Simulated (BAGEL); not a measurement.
# B3LYP/def2-TZVPP (density fitting with qzvpp-jkfit) run of SiH3F (SMILES F[SiH3])

What is the energy change on altering one bond length of SiH3F at B3LYP/def2-TZVPP (density fitting with qzvpp-jkfit)? 

The calculation is run with BAGEL 1.2.2.

18 further runs of the same task are left out: 1 that didn't finish, 17 set aside as unsound or not needed.

## Step 1: The molecule

SiH3F: 5 atoms, total charge 0, spin state singlet. SMILES: `F[SiH3]`. The shape is that of a PBE0-D4/def2-TZVP optimisation.

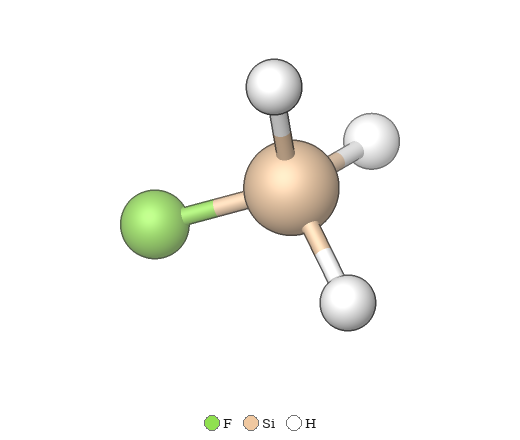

The structure, seen from a chosen angle (fluorine green, silicon light orange, hydrogen white).

## Step 2: A single-point energy at B3LYP/def2-TZVPP (density fitting with qzvpp-jkfit)

Contents of calc.json:

```json
{ "bagel": [

{
  "title": "molecule",
  "basis": "tzvpp",
  "df_basis": "qzvpp-jkfit",
  "angstrom": true,
  "geometry": [
    { "atom": "F", "xyz": [   -1.274600,    0.162800,    0.858000 ] },
    { "atom": "Si", "xyz": [    0.043300,   -0.019300,   -0.030700 ] },
    { "atom": "H", "xyz": [   -0.367800,   -0.192600,   -1.443700 ] },
    { "atom": "H", "xyz": [    0.768600,   -1.217900,    0.451600 ] },
    { "atom": "H", "xyz": [    0.880500,    1.193400,    0.123400 ] }
  ]
},
{ "title": "ks", "xc_func": "b3lyp" },
{ "title": "print", "file": "orbitals.molden", "orbitals": true }

]}
```

The run is started by

```bash
$ BAGEL_NUM_THREADS=1 BAGEL calc.json > calc.out
```

Log:

```text
* using 1 threads per process

  ===============================================================
  ===============================================================

  *** Geometry ***

  { "atom" : "F", "xyz" : [     -2.408645,      0.307647,      1.621385 ] },
  { "atom" : "Si", "xyz" : [      0.081825,     -0.036472,     -0.058015 ] },
  { "atom" : "H", "xyz" : [     -0.695041,     -0.363961,     -2.728198 ] },
  { "atom" : "H", "xyz" : [      1.452444,     -2.301497,      0.853400 ] },
  { "atom" : "H", "xyz" : [      1.663904,      2.255199,      0.233192 ] },

  Number of auxiliary basis functions:      259

  Since a DF basis is specified, we compute 2- and 3-index integrals:
    o Being stored without compression. Storage requirement is 0.027 GB

  Number of basis functions:      115
  Number of electrons      :       26

    * METHOD: MOLECULE                             0.11

  *** Kohn-Sham DFT ***

    * Removing 6610 points whose weight is below 1.00e-10
    * Grid points: 67920

  === Nuclear Repulsion ===
    63.0428072243

       - DIIS with orbital gradients will be used.

  === KS iteration (b3lyp / tzvpp) ===
      0       -341.44808970          0.20988857           0.25
      1       -304.01449749          0.24796306           0.24
      2       -360.37024512          0.19203002           0.26
      3       -389.75452259          0.04873020           0.25
      4       -391.21468023          0.01095173           0.25
      5       -391.26171448          0.00472246           0.25
      6       -391.26900037          0.00195035           0.25
      7       -391.27039200          0.00050257           0.25
      8       -391.27049556          0.00003605           0.25
      9       -391.27049607          0.00000360           0.25
     10       -391.27049607          0.00000044           0.25
     11       -391.27049607          0.00000008           0.25
     12       -391.27049607          0.00000002           0.24
     13       -391.27049607          0.00000001           0.25
     14       -391.27049607          0.00000000           0.25
    * SCF iteration converged.

    * Permanent dipole moment:
           (   -0.412398,     0.056926,     0.277989) a.u.

    * METHOD: KS                                   4.13

    * METHOD: PRINT                                0.03

  ===============================================================
```

It took 4.5 s on 1 thread of Arm Neoverse V1, shared host; peak memory 0.36 GiB.

## Step 3: The distorted shape at the same level

Contents of job.json:

```json
{ "bagel" : [

{
  "title" : "molecule",
  "basis" : "tzvpp",
  "df_basis" : "qzvpp-jkfit",
  "angstrom" : "true",
  "geometry" : [
    { "atom" : "F", "xyz" : [   -0.781271,    0.370764,    2.553632 ] },
    { "atom" : "Si", "xyz" : [    0.536629,    0.188664,    1.664932 ] },
    { "atom" : "H", "xyz" : [   -0.367800,   -0.192600,   -1.443700 ] },
    { "atom" : "H", "xyz" : [    1.261929,   -1.009936,    2.147232 ] },
    { "atom" : "H", "xyz" : [    1.373829,    1.401364,    1.819032 ] }
  ]
},
{ "title" : "ks", "xc_func" : "b3lyp", "charge" : 0 },
{ "title" : "print", "file" : "orbitals.molden", "orbitals" : "true" }

]}
```

The run is started by

```bash
$ BAGEL_NUM_THREADS=1 BAGEL job.json > job.out
```

Log:

```text
* using 1 threads per process

  ===============================================================
  ===============================================================

  *** Geometry ***

  { "atom" : "F", "xyz" : [     -1.476388,      0.700642,      4.825665 ] },
  { "atom" : "Si", "xyz" : [      1.014082,      0.356523,      3.146265 ] },
  { "atom" : "H", "xyz" : [     -0.695041,     -0.363961,     -2.728198 ] },
  { "atom" : "H", "xyz" : [      2.384700,     -1.908502,      4.057680 ] },
  { "atom" : "H", "xyz" : [      2.596161,      2.648194,      3.437472 ] },

  Number of auxiliary basis functions:      259

  Since a DF basis is specified, we compute 2- and 3-index integrals:
    o Being stored without compression. Storage requirement is 0.027 GB

  Number of basis functions:      115
  Number of electrons      :       26

    * METHOD: MOLECULE                             0.10

  *** Kohn-Sham DFT ***

    * Removing 5640 points whose weight is below 1.00e-10
    * Grid points: 68890

  === Nuclear Repulsion ===
    59.4120454618

       - DIIS with orbital gradients will be used.

  === KS iteration (b3lyp / tzvpp) ===
      0       -341.23315372          0.20798267           0.25
      1       -298.32239991          0.24845057           0.25
      2       -359.66158704          0.18917341           0.25
      3       -389.25725693          0.04578940           0.24
      4       -390.65049518          0.02271681           0.25
      5       -390.87868222          0.01049063           0.24
      6       -390.95822422          0.00922273           0.24
      7       -391.10422442          0.00110603           0.24
      8       -391.10319061          0.00131364           0.25
      9       -391.10369575          0.00117472           0.25
     10       -391.10281685          0.00145454           0.25
     11       -391.10518627          0.00023796           0.25
     12       -391.10521509          0.00006817           0.25
     13       -391.10521923          0.00001043           0.25
     14       -391.10521931          0.00000180           0.25
     15       -391.10521931          0.00000034           0.26
     16       -391.10521931          0.00000011           0.26
     17       -391.10521931          0.00000003           0.25
     18       -391.10521931          0.00000001           0.26
    * SCF iteration converged.

    * Permanent dipole moment:
           (   -0.701008,    -0.065694,    -0.721188) a.u.

    * METHOD: KS                                   5.13

    * METHOD: PRINT                                0.03

  ===============================================================
```

Run time: 5.4 s. Hardware: 1 thread of Arm Neoverse V1, shared host; peak memory 0.37 GiB.

## Step 4: Summary of results

Level: B3LYP/def2-TZVPP (density fitting with qzvpp-jkfit).

| quantity | value |
| --- | --- |
| first shape: total energy | -391.27050 Eh |
| first shape: dipole moment | 1.27 D |
| first shape: HOMO energy | -9.58 eV |
| first shape: LUMO energy | -0.38 eV |
| first shape: HOMO–LUMO gap | 9.19 eV |
| distorted shape: total energy | -391.10522 Eh |
| distorted shape: dipole moment | 2.56 D |
| distorted shape: HOMO energy | -6.61 eV |
| distorted shape: LUMO energy | -4.11 eV |
| distorted shape: HOMO–LUMO gap | 2.50 eV |
| energy change with the Si2–H3 bond stretched from 1.482 to 3.260 Å | 4.497 eV |

In words: One bond (distorted shape) is far stretched, which a spin-restricted single reference describes badly; a broken-symmetry solution may lie lower. With the Si2–H3 bond stretched from 1.482 to 3.260 Å the energy rises by 4.50 eV (434 kJ/mol). The first shape isn't relaxed at this level, so the change isn't measured from a minimum. A restricted reference can't describe the breaking bond well at this length.
